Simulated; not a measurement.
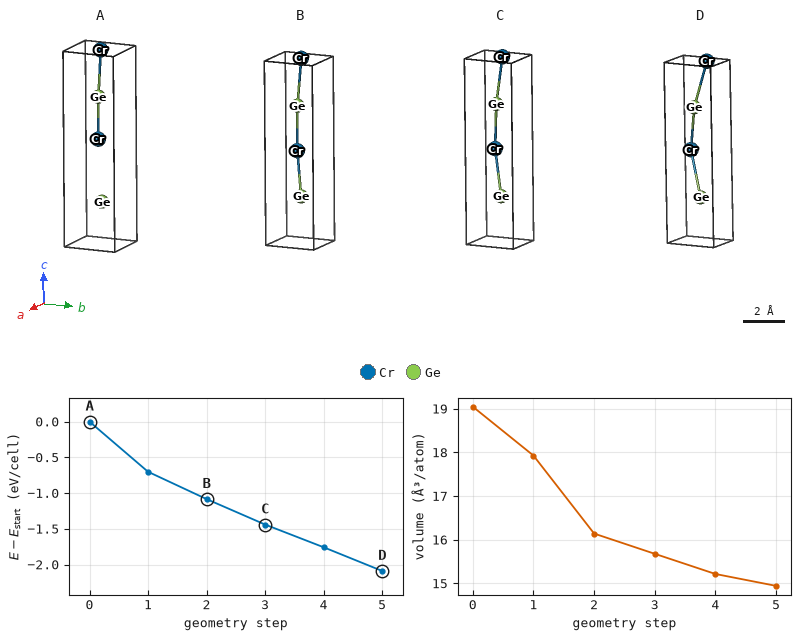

Frames of a relaxation of crystalline CrGe (a generated structure, set up in P1) (coarse preliminary run), marked on the history of the run. The picture is a ball-and-stick view of the cell of the calculation, seen slightly off an axis.

Computed with DFT PBE, scalar-relativistic, plane waves, PAW. Set-up: plane-wave cutoff 420 eV; k-point mesh 8 × 8 × 2; occupations gaussian; smearing width 0.2 eV; collinear spin; cell and atoms relaxed; force threshold 0.025 eV/Å; at most 60 steps.

What happens along the run?

The run was cut off at its time limit before the relaxation converged, so the last structure is only a point on the way. The energy falls by 2.089 eV per cell of the calculation in 5 geometry steps. The largest force component goes from 2.8 to 0.59 eV/Å. Pressure: 0.75 GPa at the start and −1.73 GPa at the end. The largest move relative to the cell is that of a Cr atom, 0.73 Å roughly along [−3 −3 −1]. Largest moves by element: Cr 0.73 Å, Ge 0.55 Å. The volume changes by −21.5 %, with a 2.783 → 2.529 Å (−9.1 %), b 2.741 → 2.547 Å (−7.1 %), c 9.993 → 9.367 Å (−6.3 %), α 90.5° → 88.9°, β 89.0° → 82.6°, γ 89.3° → 87.4°. Among the contacts that change: Cr–Ge 3.970 → 2.865 Å, Cr–Ge 4.076 → 3.014 Å, Cr–Ge 3.140 → 2.486 Å, Cr–Ge 3.472 → 2.870 Å. New bonds form: Cr–Ge (3.14 → 2.49 Å), Cr–Ge (3.97 → 2.87 Å), Cr–Ge (4.08 → 3.01 Å). Among the angles between lasting bonds that change: Ge–Cr–Ge 175.9° → 152.0°, Cr–Cr–Ge 93.8° → 110.9°, Cr–Cr–Ge 86.2° → 69.1°. The space group stays P1 (No. 1). The program noted that the starting moments weren't kept. From step 0 to 2: Cr and Ge atoms move most (0.36 Å), volume −15.3 %, energy −1.084 eV per cell of the calculation. From step 2 to 3: a Cr atom moves most (0.18 Å), volume −2.9 %, energy −0.356 eV per cell of the calculation. From step 3 to 5: a Cr atom moves most (0.37 Å), volume −4.7 %, energy −0.649 eV per cell of the calculation.

```tsv
step	E − E(0), meV/atom	largest force component, eV/Å	pressure, GPa	volume, Å³/atom
0	0.00	2.7536	0.75	19.047
1	-175.37	1.2786	-4.02	17.928
2	-270.96	1.1132	-0.51	16.142
3	-360.01	0.6152	-1.51	15.679
4	-439.46	0.6040	-0.57	15.217
5	-522.35	0.5918	-1.73	14.944
```

Timing: the PBE cell relaxation behind this (4 atoms in its input) was stopped at its time limit after 4 min of wall time on one thread of Intel Xeon 6975P-C (Granite Rapids), with a peak memory of 0.57 GiB. Command: `dft run input.yaml --threads 1 --pin off --max-ram 2560MiB --backend cpu --events-out ev --progress --plain --runs-dir out`. The host was shared, and the program was a development build.
